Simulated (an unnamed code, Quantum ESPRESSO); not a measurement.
# 1T-PdS2, 1 layer: simulated STM images, part 2 of 4

Wanted: constant-height and constant-current maps of 1T-PdS2, 1 layer.

Quantum ESPRESSO 7.5; plane-wave DFT, PBE, GBRV ultrasoft pseudopotentials; geometry and cross-check by the unnamed code with PAW datasets.

So far. Step 2 (Relaxation with the unnamed code): The relaxation lowers the energy by 88 meV an atom.

## Step 3: SCF with pw.x

Both faces are alike, so no dipole correction is needed.

Level of this step: plane-wave DFT, PBE, GBRV ultrasoft pseudopotentials (Quantum ESPRESSO 7.5).

Input file scf.in:

```
&control
  prefix = 'scf'
  outdir = './out'
  pseudo_dir = './pseudo'
  calculation = 'scf'
  tprnfor = .true.
/
&system
  ibrav = 0
  nat = 3
  ntyp = 2
  ecutwfc = 40
  ecutrho = 200
  occupations = 'smearing'
  smearing = 'gaussian'
  degauss = 0.01
/
&electrons
  conv_thr = 1e-07
  mixing_beta = 0.4
  electron_maxstep = 120
  mixing_mode = 'local-TF'
/
ATOMIC_SPECIES
  S   32.0600  s_pbe_v1.4.uspp.F.UPF
  Pd  106.4200  pd_pbe_v1.4.uspp.F.UPF
CELL_PARAMETERS angstrom
  3.54999999997993 0.00000000000000 0.00000000000000
  -1.77499999998997 3.07439018341738 0.00000000000000
  0.00000000000000 0.00000000000000 18.17826322250000
ATOMIC_POSITIONS crystal
  S   0.666666666667 0.333333333333 0.431670427497
  Pd  -0.000000000000 0.000000000000 0.500000000000
  S   0.333333333333 0.666666666667 0.568329572503
K_POINTS automatic
  12 12 1 0 0 0
```

The run is started by

```
$ OMP_NUM_THREADS=1 mpirun -n 2 pw.x -nk 2 -in scf.in > scf.out
```

Output:

```text
Program PWSCF v.7.5 starts
[citation notice left out]

     Parallel version (MPI & OpenMP), running on       2 processor cores
     Number of MPI processes:                 2
     Threads/MPI process:                     1

     MPI processes distributed on     1 nodes
[...]
Current dimensions of program PWSCF are:
     Max number of different atomic species (ntypx) = 10
     Max number of k-points (npk) =  40000
     Max angular momentum in pseudopotentials (lmaxx) =  4
     Message from routine setup:
     using ibrav=0 with symmetry is DISCOURAGED, use correct ibrav instead

     K-points division:     npool     =       2
     Subspace diagonalization in iterative solution of the eigenvalue problem:
     a serial algorithm will be used

     G-vector sticks info
     --------------------
     sticks:   dense  smooth     PW     G-vecs:    dense   smooth      PW
     Sum         613     499    151                63695    45937    7593

     Using Slab Decomposition

     bravais-lattice index     =            0
     lattice parameter (alat)  =       6.7085  a.u.
     unit-cell volume          =    1338.8636 (a.u.)^3
     number of atoms/cell      =            3
     number of atomic types    =            2
     number of electrons       =        28.00
     number of Kohn-Sham states=           18
     kinetic-energy cutoff     =      40.0000  Ry
     charge density cutoff     =     200.0000  Ry
     scf convergence threshold =      1.0E-07
     mixing beta               =       0.4000
     number of iterations used =            8  local-TF  mixing
     Exchange-correlation=  SLA  PW   PBX  PBC
                           (   1   4   3   4   0   0   0)

     celldm(1)=   6.708528  celldm(2)=   0.000000  celldm(3)=   0.000000
     celldm(4)=   0.000000  celldm(5)=   0.000000  celldm(6)=   0.000000

     crystal axes: (cart. coord. in units of alat)
               a(1) = (   1.000000   0.000000   0.000000 )
               a(2) = (  -0.500000   0.866025   0.000000 )
               a(3) = (   0.000000   0.000000   5.120638 )

     reciprocal axes: (cart. coord. in units 2 pi/alat)
               b(1) = (  1.000000  0.577350 -0.000000 )
               b(2) = (  0.000000  1.154701  0.000000 )
               b(3) = (  0.000000 -0.000000  0.195288 )

     PseudoPot. # 1 for S  read from file:
     ./pseudo/s_pbe_v1.4.uspp.F.UPF
     Pseudo is Ultrasoft + core correction, Zval =  6.0
     Generated by new atomic code, or converted to UPF format
     Using radial grid of  907 points,  6 beta functions with:
                l(1) =   0
                l(2) =   0
                l(3) =   1
                l(4) =   1
                l(5) =   2
                l(6) =   2
     Q(r) pseudized with  8 coefficients,  rinner =    1.300   1.300   1.300
                                                       1.300   1.300

     PseudoPot. # 2 for Pd read from file:
     ./pseudo/pd_pbe_v1.4.uspp.F.UPF
     Pseudo is Ultrasoft + core correction, Zval = 16.0
     Generated by new atomic code, or converted to UPF format
     Using radial grid of  887 points,  6 beta functions with:
                l(1) =   0
                l(2) =   0
                l(3) =   1
                l(4) =   1
                l(5) =   2
                l(6) =   2
     Q(r) pseudized with  8 coefficients,  rinner =    1.130   1.130   1.130
                                                       1.130   1.130

     atomic species   valence    mass     pseudopotential
     S                 6.00    32.06000     S ( 1.00)
     Pd               16.00   106.42000     Pd( 1.00)

     12 Sym. Ops., with inversion, found

   Cartesian axes

     site n.     atom                  positions (alat units)
         1        S      tau(   1) = (   0.5000000   0.2886751   2.2104278  )
         2        Pd     tau(   2) = (   0.0000000   0.0000000   2.5603188  )
         3        S      tau(   3) = (  -0.0000000   0.5773503   2.9102097  )

     number of k points=    19  Gaussian smearing, width (Ry)=  0.0100
                       cart. coord. in units 2pi/alat
        k(    1) = (   0.0000000   0.0000000   0.0000000), wk =   0.0138889
        k(    2) = (   0.0000000   0.0962250   0.0000000), wk =   0.0833333
        k(    3) = (   0.0000000   0.1924501   0.0000000), wk =   0.0833333
        k(    4) = (   0.0000000   0.2886751   0.0000000), wk =   0.0833333
        k(    5) = (   0.0000000   0.3849002   0.0000000), wk =   0.0833333
        k(    6) = (   0.0000000   0.4811252   0.0000000), wk =   0.0833333
        k(    7) = (   0.0000000  -0.5773503   0.0000000), wk =   0.0416667
        k(    8) = (   0.0833333   0.1443376   0.0000000), wk =   0.0833333
        k(    9) = (   0.0833333   0.2405626   0.0000000), wk =   0.1666667
        k(   10) = (   0.0833333   0.3367877   0.0000000), wk =   0.1666667
[...]
k(   19) = (   0.3333333   0.5773503   0.0000000), wk =   0.0277778

     Dense  grid:    63695 G-vectors     FFT dimensions: (  32,  32, 160)

     Smooth grid:    45937 G-vectors     FFT dimensions: (  27,  27, 144)

     Initial potential from superposition of free atoms

     starting charge      27.4999, renormalised to      28.0000

     negative rho (up, down):  8.033E-02 0.000E+00
     Starting wfcs are   20 randomized atomic wfcs

     Self-consistent Calculation

     iteration #  1     ecut=    40.00 Ry     beta= 0.40
     Davidson diagonalization with overlap
     ethr =  1.00E-02,  avg # of iterations =  5.9

     negative rho (up, down):  7.742E-02 0.000E+00

     total energy              =    -246.84226843 Ry
     estimated scf accuracy    <       3.60209047 Ry

     iteration #  2     ecut=    40.00 Ry     beta= 0.40
[...]
negative rho (up, down):  8.543E-02 0.000E+00

[...]
total energy              =    -246.79672004 Ry
     estimated scf accuracy    <       0.67257643 Ry

     iteration #  3     ecut=    40.00 Ry     beta= 0.40
[...]
negative rho (up, down):  9.357E-02 0.000E+00

[...]
total energy              =    -246.92110306 Ry
     estimated scf accuracy    <       0.03943357 Ry

     iteration #  4     ecut=    40.00 Ry     beta= 0.40
[...]
negative rho (up, down):  9.983E-02 0.000E+00

[...]
total energy              =    -246.93294556 Ry
     estimated scf accuracy    <       0.02886851 Ry

     iteration #  5     ecut=    40.00 Ry     beta= 0.40
[...]
negative rho (up, down):  9.894E-02 0.000E+00

[...]
total energy              =    -246.93230351 Ry
     estimated scf accuracy    <       0.00592939 Ry

     iteration #  6     ecut=    40.00 Ry     beta= 0.40
[...]
negative rho (up, down):  9.390E-02 0.000E+00

[...]
total energy              =    -246.93310950 Ry
     estimated scf accuracy    <       0.00068379 Ry

     iteration #  7     ecut=    40.00 Ry     beta= 0.40
[...]
negative rho (up, down):  9.142E-02 0.000E+00

[...]
total energy              =    -246.93318138 Ry
     estimated scf accuracy    <       0.00049291 Ry

     iteration #  8     ecut=    40.00 Ry     beta= 0.40
[...]
negative rho (up, down):  8.748E-02 0.000E+00

[...]
total energy              =    -246.93291544 Ry
     estimated scf accuracy    <       0.00044406 Ry

     iteration #  9     ecut=    40.00 Ry     beta= 0.40
[...]
negative rho (up, down):  8.607E-02 0.000E+00

[...]
total energy              =    -246.93297519 Ry
     estimated scf accuracy    <       0.00002123 Ry

     iteration # 10     ecut=    40.00 Ry     beta= 0.40
[...]
negative rho (up, down):  8.430E-02 0.000E+00

[...]
total energy              =    -246.93295087 Ry
     estimated scf accuracy    <       0.00002238 Ry

     iteration # 11     ecut=    40.00 Ry     beta= 0.40
[...]
negative rho (up, down):  8.430E-02 0.000E+00

[...]
total energy              =    -246.93295097 Ry
     estimated scf accuracy    <       0.00000386 Ry

     iteration # 12     ecut=    40.00 Ry     beta= 0.40
[...]
negative rho (up, down):  8.428E-02 0.000E+00

[...]
total energy              =    -246.93295074 Ry
     estimated scf accuracy    <       0.00000124 Ry

     iteration # 13     ecut=    40.00 Ry     beta= 0.40
[...]
negative rho (up, down):  8.427E-02 0.000E+00

[...]
End of self-consistent calculation

          k = 0.0000 0.0000 0.0000 (  5733 PWs)   bands (ev):

   -52.9303 -52.9303 -52.8454 -15.6223 -13.8068  -7.2583  -7.2583  -7.0127
    -5.0893  -5.0893  -3.0689  -2.6779  -2.1540  -2.1540   0.3982   0.3982
     3.4230   3.7853

          k = 0.0000 0.0962 0.0000 (  5719 PWs)   bands (ev):

   -52.9315 -52.9306 -52.8453 -15.5474 -13.8126  -7.2616  -7.2134  -6.9389
    -5.1751  -5.1335  -3.2478  -2.5586  -2.2358  -2.1626   0.0406   0.3124
     3.5767   3.9044

          k = 0.0000 0.1925 0.0000 (  5728 PWs)   bands (ev):

   -52.9348 -52.9314 -52.8448 -15.3328 -13.8305  -7.2493  -7.0939  -6.7274
    -5.4609  -5.2230  -3.6574  -2.4409  -2.2928  -2.2558  -0.6516   0.1532
     3.9576   4.2029

          k = 0.0000 0.2887 0.0000 (  5714 PWs)   bands (ev):

   -52.9393 -52.9326 -52.8442 -15.0102 -13.8598  -7.1936  -6.9480  -6.4406
    -5.9214  -5.2561  -3.9863  -2.8090  -2.5413  -2.3458  -0.9132   0.0790
     4.3519   4.6416

          k = 0.0000 0.3849 0.0000 (  5714 PWs)   bands (ev):

   -52.9438 -52.9337 -52.8436 -14.6400 -13.8983  -7.2374  -6.8427  -6.4524
    -5.9194  -5.1310  -4.1012  -3.5230  -3.0066  -2.6971  -0.5813   0.1104
     4.2182   5.3177

          k = 0.0000 0.4811 0.0000 (  5726 PWs)   bands (ev):

   -52.9470 -52.9345 -52.8432 -14.3148 -13.9460  -7.5749  -6.8028  -6.2550
    -5.6817  -4.8353  -4.2393  -4.0127  -3.5311  -3.1129  -0.2183   0.1697
     4.0892   5.1508

[...]
the Fermi energy is    -1.5496 ev

!    total energy              =    -246.93295094 Ry
     estimated scf accuracy    <          9.1E-09 Ry
     smearing contrib. (-TS)   =      -0.00000000 Ry
     internal energy E=F+TS    =    -246.93295094 Ry

     The total energy is F=E-TS. E is the sum of the following terms:
     one-electron contribution =   -1051.73024588 Ry
     hartree contribution      =     529.62476172 Ry
     xc contribution           =     -48.06962424 Ry
     ewald contribution        =     323.24215746 Ry

     convergence has been achieved in  13 iterations

     negative rho (up, down):  8.427E-02 0.000E+00

     Forces acting on atoms (cartesian axes, Ry/au):

     atom    1 type  1   force =     0.00000000    0.00000000   -0.00238913
     atom    2 type  2   force =     0.00000000    0.00000000    0.00000000
     atom    3 type  1   force =     0.00000000   -0.00000000    0.00238913

     Total force =     0.003379     Total SCF correction =     0.000031

[...]
=------------------------------------------------------------------------------=
   JOB DONE.
=------------------------------------------------------------------------------=
```

This step gave:

```
free energy  : -3359.6940 eV
Fermi energy : -1.550 eV
```

## Step 4: Electrostatic potential

The electrostatic potential (plot_num = 11) is written and averaged over planes.

Input file pot.in:

```
&inputpp
  prefix = 'scf'
  outdir = './out'
  filplot = 'pot.dat'
  plot_num = 11
/
```

The run is started by

```
$ OMP_NUM_THREADS=1 mpirun -n 2 pp.x -in pot.in > pot.out
```

Output:

```text
[banner, memory and clock lines left out]
Program POST-PROC v.7.5 starts

          URL

     ./out/scf.save/

     IMPORTANT: XC functional enforced from input :
     Exchange-correlation= PBE
                           (   1   4   3   4   0   0   0)
     Any further DFT definition will be discarded
     Please, verify this is what you really want

     negative rho (up, down):  8.427E-02 0.000E+00

     Calling punch_plot, plot_num =  11
     Writing data to file  pot.dat
     Message from routine chdens:
     namelist plot not found or invalid, exiting
```

Numbers from this step:

```
slope of the potential above                                          : 3.47e-5 eV/Å
upper vacuum line continued to the top atoms, over the Fermi level    : 5.736 eV
slope of the potential below                                          : -2.58e-5 eV/Å
lower vacuum line continued to the bottom atoms, over the Fermi level : 5.736 eV
vacuum level at the upper face over a Fermi level inside the gap      : 5.736 eV
vacuum level at the lower face over a Fermi level inside the gap      : 5.736 eV
```

Electrostatic potential energy of an electron; zero at the Fermi level, which the smearing puts inside the gap. Table of potential energy, planar mean by z:

```
z (Å)  potential energy, planar mean (eV)
    0                                5.74
    1                                5.74
    2                                5.74
    3                                5.74
    4                                5.74
    5                                5.73
    6                                5.59
    7                                2.71
    8                               -10.2
    9                               -7.02
   10                               -9.07
   11                               0.566
   12                                5.49
   13                                5.72
   14                                5.74
   15                                5.74
   16                                5.74
   17                                5.74
   18                                5.74
```

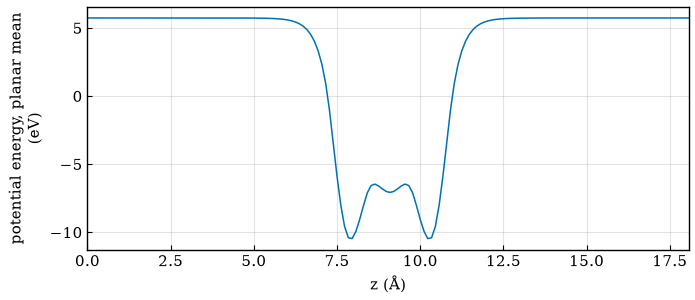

Potential energy, planar mean, plotted against z.

The vacuum is flat to 0.1 meV/Å, so its level is well defined. Inside the slab the curve depends on the local part of the pseudopotentials; only the vacuum level has a meaning of its own.

## Step 5: Denser mesh at fixed density

An energy window needs more k-points and empty bands than the ground state, and tightly converged tails in the vacuum.

nscf.in is the input of step 3 with these lines changed:

```diff
@@ -1,7 +1,6 @@
 &control
-  prefix = 'scf'
+  prefix = 'nscf'
   outdir = './out'
   pseudo_dir = './pseudo'
-  calculation = 'scf'
-  tprnfor = .true.
+  calculation = 'nscf'
 /
@@ -16,5 +15,6 @@
   degauss = 0.01
+  nbnd = 21
 /
 &electrons
-  conv_thr = 1e-07
+  conv_thr = 1e-09
   mixing_beta = 0.4
@@ -22,2 +22,3 @@
   mixing_mode = 'local-TF'
+  diago_full_acc = .true.
 /
@@ -35,2 +36,2 @@
 K_POINTS automatic
-  12 12 1 0 0 0
+  24 24 1 0 0 0
```

The run is started by

```
$ cp -r out/scf.save out/nscf.save
$ cp out/scf.xml out/nscf.xml
$ OMP_NUM_THREADS=1 mpirun -n 2 pw.x -nk 1 -in nscf.in > nscf.out
```

Output:

```text
[banner, memory and clock lines left out]
Program PWSCF v.7.5 starts
[citation notice left out]

[...]
Message from routine setup:
[...]
bravais-lattice index     =            0
     lattice parameter (alat)  =       6.7085  a.u.
     unit-cell volume          =    1338.8636 (a.u.)^3
     number of atoms/cell      =            3
     number of atomic types    =            2
     number of electrons       =        28.00
     number of Kohn-Sham states=           21
     kinetic-energy cutoff     =      40.0000  Ry
     charge density cutoff     =     200.0000  Ry
     Exchange-correlation=  SLA  PW   PBX  PBC
                           (   1   4   3   4   0   0   0)

[...]
PseudoPot. # 1 for S  read from file:
     ./pseudo/s_pbe_v1.4.uspp.F.UPF
     Pseudo is Ultrasoft + core correction, Zval =  6.0
     Generated by new atomic code, or converted to UPF format
     Using radial grid of  907 points,  6 beta functions with:
                l(1) =   0
                l(2) =   0
                l(3) =   1
                l(4) =   1
                l(5) =   2
                l(6) =   2
     Q(r) pseudized with  8 coefficients,  rinner =    1.300   1.300   1.300
                                                       1.300   1.300

     PseudoPot. # 2 for Pd read from file:
     ./pseudo/pd_pbe_v1.4.uspp.F.UPF
     Pseudo is Ultrasoft + core correction, Zval = 16.0
     Generated by new atomic code, or converted to UPF format
     Using radial grid of  887 points,  6 beta functions with:
                l(1) =   0
                l(2) =   0
                l(3) =   1
                l(4) =   1
                l(5) =   2
                l(6) =   2
     Q(r) pseudized with  8 coefficients,  rinner =    1.130   1.130   1.130
                                                       1.130   1.130

     atomic species   valence    mass     pseudopotential
     S                 6.00    32.06000     S ( 1.00)
     Pd               16.00   106.42000     Pd( 1.00)

     12 Sym. Ops., with inversion, found

[...]
number of k points=    61  Gaussian smearing, width (Ry)=  0.0100
[...]
Dense  grid:    63695 G-vectors     FFT dimensions: (  32,  32, 160)

     Smooth grid:    45937 G-vectors     FFT dimensions: (  27,  27, 144)

     The potential is recalculated from file :
     ./out/nscf.save/charge-density

     negative rho (up, down):  8.427E-02 0.000E+00
     Starting wfcs are   20 randomized atomic wfcs +    1 random wfcs

     Band Structure Calculation
     Davidson diagonalization with overlap

     ethr =  3.57E-12,  avg # of iterations = 75.0

     End of band structure calculation

          k = 0.0000 0.0000 0.0000 (  5733 PWs)   bands (ev):

   -52.9299 -52.9299 -52.8453 -15.6228 -13.8073  -7.2584  -7.2584  -7.0130
    -5.0893  -5.0893  -3.0691  -2.6784  -2.1546  -2.1546   0.3979   0.3979
     3.4223   3.7847   4.3221   4.3518   5.7837

          k = 0.0000 0.0481 0.0000 (  5745 PWs)   bands (ev):

   -52.9303 -52.9300 -52.8452 -15.6039 -13.8088  -7.2597  -7.2470  -6.9944
    -5.1102  -5.1011  -3.1153  -2.6468  -2.1776  -2.1554   0.3000   0.3746
     3.4625   3.8170   4.3904   4.4216   5.8366

[...]
the Fermi energy is    -1.5225 ev
     (compare with:    -1.5496 eV, computed in scf)

[...]
```

Read from the output:

| Item | Value |
| --- | --- |
| Fermi energy | -1.522 eV |

(Part 2 of 4 ends here.)

[Logs are printed without paths, hosts, clocks, repeated set-up lines and the standing remarks that a program may print on its own settings, such as how far it seeks lower states.]

[Hosts, paths, dates, database ids (printed as entryN), source tags and the programs' standing remarks are cut or masked in the printed files.]

[Maps of the electrostatic potential energy from the unnamed code leave out the sawtooth potential of an applied field or a dipole correction, so their vacuum need not be flat; planar profiles and work functions include it.]
